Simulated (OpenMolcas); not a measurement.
## CH$_{5}$GaO: excited-state calculation (part 1 of 2)

CH$_{5}$GaO, SMILES C[O][GaH2], computed with RASPT2/ANO-RCC-VDZ, DKH2 (OpenMolcas 26.06).

The run did not end well. The geometry comes from this level: PBE0-D4/def2-TZVP.

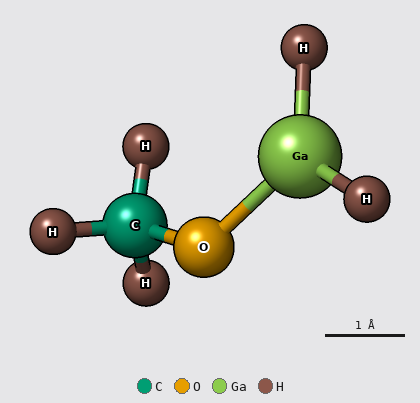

Fig. 1: The structure (ball-and-stick view, seen at a tilt). Sticks mark near contacts. Bond lengths as drawn: C–H 1.10 Å, C–O 1.40 Å, Ga–H 1.55 to 1.56 Å and Ga–O 1.78 Å.

What the run reported:

```csv
quantity,value
outcome,stopped at the time limit
basis functions,50
hardware,"1 thread of Intel Xeon @ 2.50GHz (Skylake/Cascade Lake), 160 GiB of memory available, shared host"
wall time,5.7 min
peak memory,0.24 GiB
```

Diagnosis:

The run was cut off by its time limit, so the output is incomplete.

Input:
```
>>> EXPORT MOLCAS_PRINT=2

&GATEWAY
  XBAS
  C.ANO-RCC-VDZ
  O.ANO-RCC-VDZ
  Ga.ANO-RCC-VDZ
  H.ANO-RCC-VDZ
  End of Basis
  ZMAT
  C1
  O2 1 1.401999
  Ga3 2 1.781992 1 123.7982
  H4 1 1.095945 2 110.00119 3 120.69965
  H5 1 1.098978 4 107.8474 2 123.84727
  H6 1 1.0959 4 107.80638 5 116.20802
  H7 3 1.564762 2 115.80339 1 -0.01312
  H8 3 1.554781 7 130.27198 5 -179.98752
  End of ZMAT
  RICD

&SEWARD
  Relativistic = R02E00

&RASSCF
  FileOrb = $CurrDir/step2.RasOrb
  Spin = 1
  Nactel = 6 3 3
  Inactive = 22
  Ras1 = 2
  Ras2 = 3
  Ras3 = 5
  CIRoot = 6 6 1
  OrbListing = NoCore

&CASPT2
  Multistate = all
  NoMultistate
```

Command:
```bash
export MOLCAS_MEM=1860
pymolcas step12.input > step12.log
```

Log:
```
--- Start Module: gateway ---

                                              &GATEWAY

                       available to each process: 1.9 GB of memory, 1 thread

++    Symmetry information:
      ---------------------

                    Character Table for C1

                             E
                    a        1  x, y, xy, Rz, z, xz, Ry, yz, Rx, I
--

++    Basis set information:
      ----------------------

      Basis set label: C.ANO-RCC...3S2P.

      Electronic valence basis set:
      ------------------
      Associated Effective Charge   6.000000 au
      Associated Actual Charge      6.000000 au
      Nuclear Model: Point charge

      Shell  nPrim  nBasis  Cartesian Spherical Contaminant
         s      14       3        X
         p       9       2        X

      Basis set label: O.ANO-RCC...3S2P.

      Electronic valence basis set:
      ------------------
      Associated Effective Charge   8.000000 au
      Associated Actual Charge      8.000000 au
      Nuclear Model: Point charge

      Shell  nPrim  nBasis  Cartesian Spherical Contaminant
         s      14       3        X
         p       9       2        X

      Basis set label: GA.ANO-RCC...5S4P1D.

      Electronic valence basis set:
      ------------------
      Associated Effective Charge  31.000000 au
      Associated Actual Charge     31.000000 au
      Nuclear Model: Point charge

      Shell  nPrim  nBasis  Cartesian Spherical Contaminant
         s      20       5        X
         p      17       4        X
         d      11       1                 X

      Basis set label: H.ANO-RCC...2S.

      Electronic valence basis set:
      ------------------
      Associated Effective Charge   1.000000 au
      Associated Actual Charge      1.000000 au
      Nuclear Model: Point charge

      Shell  nPrim  nBasis  Cartesian Spherical Contaminant
         s       8       2        X
--

++    Molecular structure info:
      -------------------------

                    ************************************************
                    **** Cartesian Coordinates / bohr, angstrom ****
                    ************************************************

     Center  Label                x              y              z                     x              y              z
        1      C1               0.000000       0.000000       0.000000              0.000000       0.000000       0.000000
        2      O2               0.000000       0.000000       2.649394              0.000000       0.000000       1.401999
        3      GA3              2.798380       0.000000       4.522619              1.480839       0.000000       2.393267
        4      H4              -0.993569      -1.673384      -0.708376             -0.525774      -0.885517      -0.374857
        5      H5               1.909339      -0.000094      -0.816939              1.010379      -0.000050      -0.432305
        6      H6              -0.993397       1.673435      -0.708247             -0.525683       0.885544      -0.374788
        7      H7               5.348850      -0.000610       3.026362              2.830489      -0.000323       1.601482
        8      H8               2.294568       0.000745       7.417211              1.214233       0.000394       3.925019

                    ***************************************
                    *    InterNuclear Distances / bohr    *
                    ***************************************

               1 C1            2 O2            3 GA3           4 H4            5 H5            6 H6
    1 C1       0.000000
    2 O2       2.649394        0.000000
    3 GA3      5.318365        3.367477        0.000000
    4 H4       2.071036        3.880981        6.674009        0.000000
    5 H5       2.076767        3.957403        5.413065        3.352395        0.000000
    6 H6       2.070951        3.880847        6.673823        3.346819        3.352371        0.000000
    7 H7       6.145654        5.362117        2.956972        7.548028        5.157635        7.548101
    8 H8       7.764024        5.291231        2.938110        8.924109        8.243156        8.923658

               7 H7            8 H8
    7 H7       0.000000
    8 H8       5.348663        0.000000

                    *******************************************
                    *    InterNuclear Distances / angstrom    *
                    *******************************************

               1 C1            2 O2            3 GA3           4 H4            5 H5            6 H6
    1 C1       0.000000
    2 O2       1.401999        0.000000
    3 GA3      2.814358        1.781992        0.000000
    4 H4       1.095945        2.053727        3.531734        0.000000
    5 H5       1.098978        2.094167        2.864470        1.774011        0.000000
    6 H6       1.095900        2.053656        3.531635        1.771060        1.773998        0.000000
    7 H7       3.252140        2.837510        1.564762        3.994244        2.729303        3.994283
    8 H8       4.108545        2.799999        1.554781        4.722435        4.362091        4.722197

               7 H7            8 H8
    7 H7       0.000000
    8 H8       2.830390        0.000000

                    **************************************
                    *    Valence Bond Angles / degree    *
                    **************************************
                          Atom centers                 Phi
                      2 O2       1 C1       4 H4       110.00
                      2 O2       1 C1       5 H5       113.16
                      2 O2       1 C1       6 H6       110.00
                      4 H4       1 C1       5 H5       107.85
                      4 H4       1 C1       6 H6       107.81
                      5 H5       1 C1       6 H6       107.85
                      7 H7       3 GA3      8 H8       130.27
--

            Nuclear Potential Energy            184.25492979 au

--- Stop Module: gateway /rc=_RC_ALL_IS_WELL_ ---
--- Module gateway spent 3 seconds ---

--- Start Module: seward ---

                                              &SEWARD

                       available to each process: 1.9 GB of memory, 1 thread

               SEWARD will generate:
                  Multipole Moment integrals up to order  2
                  Kinetic Energy integrals
                  Nuclear Attraction integrals (point charge)
                  One-Electron Hamiltonian integrals
                  Velocity integrals
                  Relativistic Douglas-Kroll-Hess integrals:
                    - Parametrization         : EXP
                    - DKH order of Hamiltonian: 2
                    - DKH order of Properties : 0
                         - multipole moment operators
                         - electric potential operators
                         - contact operators
                  Orbital angular momentum around (  1.9665   0.0000   3.5541 )
                  Velocity quadrupole around (  1.9665   0.0000   3.5541 )
                  Atomic mean-field integrals
                  RI decomposed two-electron repulsion integrals stored Cholesky style
                   - acCD auxiliary basis
                   - CD Threshold:   1.00E-04

                   Integrals are discarded if absolute value <: 1.00E-14
                   Integral cutoff threshold is set to       <: 1.00E-16

            Nuclear Potential Energy            184.25492979 au

      Basis set specifications :
      Symmetry species         a
      Basis functions           50

--- Stop Module: seward /rc=_RC_ALL_IS_WELL_ ---
--- Module seward spent 2 seconds ---

--- Start Module: rasscf ---

                                              &RASSCF

                       available to each process: 1.9 GB of memory, 1 thread

      Header of the ONEINT file:
      --------------------------

      OrdInt status: non-squared

      Cartesian coordinates in angstrom:
      -----------------------------------------------------
      No.  Label        X            Y            Z
      -----------------------------------------------------
       1   C1         0.00000000   0.00000000   0.00000000
       2   O2         0.00000000   0.00000000   1.40199900
       3   GA3        1.48083882   0.00000000   2.39326682
       4   H4        -0.52577397  -0.88551661  -0.37485666
       5   H5         1.01037853  -0.00004999  -0.43230530
       6   H6        -0.52568321   0.88554387  -0.37478797
       7   H7         2.83048939  -0.00032258   1.60148189
       8   H8         1.21423330   0.00039414   3.92501918
      -----------------------------------------------------
      Nuclear repulsion energy =  184.25492979

++    Wave function specifications:
      -----------------------------

      Number of closed shell electrons          44
      Number of electrons in active shells       6
      Max number of holes in RAS1 space          3
      Max nr of electrons in RAS3 space          3
      Number of inactive orbitals               22
      Number of active orbitals                 10
      Number of secondary orbitals              18
      Spin quantum number                      0.0
      State symmetry                             1
--

++    Orbital specifications:
      -----------------------

      Symmetry species                           1
                                                 a
      Frozen orbitals                            0
      Inactive orbitals                         22
      Active orbitals                           10
      RAS1 orbitals                              2
      RAS2 orbitals                              3
      RAS3 orbitals                              5
      Secondary orbitals                        18
      Deleted orbitals                           0
      Number of basis functions                 50
--

++    CI expansion specifications:
      ----------------------------

      Number of CSFs                          2859
      Number of spin combinations             4304
      Number of determinants                  8564
      Number of root(s) required                 6
      Root chosen for geometry opt.              6
      CI roots used                              1     2     3     4     5     6
      weights                                0.167 0.167 0.167 0.167 0.167 0.167
      highest root included in the CI            6
      max. size of the explicit Hamiltonian    200
--

++    Optimization specifications:
      ----------------------------

      RASSCF algorithm: LK RI/DF
      Maximum number of macro iterations       200
      Maximum number of SX iterations          100
      Threshold for RASSCF energy            1.000E-08
      Threshold for max MO rotation          1.000E-01
      Threshold for max BLB element          1.000E-04
      Level shift parameter                  5.000E-01
      Make Quasi-Newton update
--

      The MO-coefficients are taken from the file:
      step2.RasOrb
      Title: RASSCF average (pseudo-natural) orbitals

      Total molecular charge    0.00

      ************************************************************************************************************************
      *                                            Wave function control section                                             *
      ************************************************************************************************************************

                                         RASSCF iterations: Energy and convergence statistics
                                         ----------------------------------------------------
```
